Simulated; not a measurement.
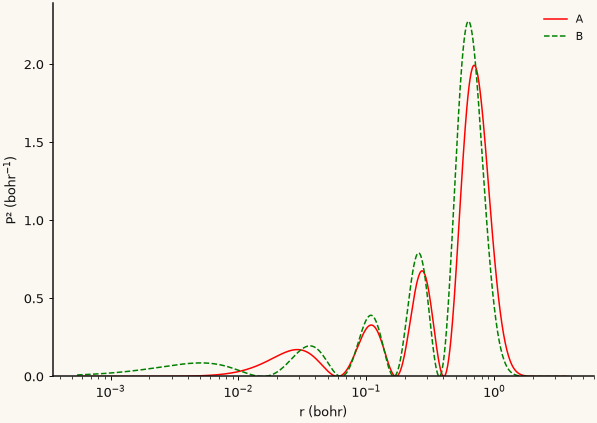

The uranium ion U¹⁴⁺; electrons: [Xe] 4f14 5d10. The calculation used the in-house radial solver at this level: scalar-relativistic Kohn-Sham, LDA (Slater exchange, Perdew-Wang correlation), spin-polarised, spherical densities, finite nucleus.

The plot shows the radial probability densities P² of 5s and 5p.

### Which curve belongs to which orbital?

A is 5p; B is 5s. 5s: outer maximum at 0.630 bohr, ⟨r⟩ = 0.661 bohr, 4 nodes, eigenvalue −532.0 eV; 5p: outer maximum at 0.698 bohr, ⟨r⟩ = 0.738 bohr, 3 nodes, eigenvalue −427.2 eV.

Cost: the run behind this needed 17 s on one thread (processor not recorded).
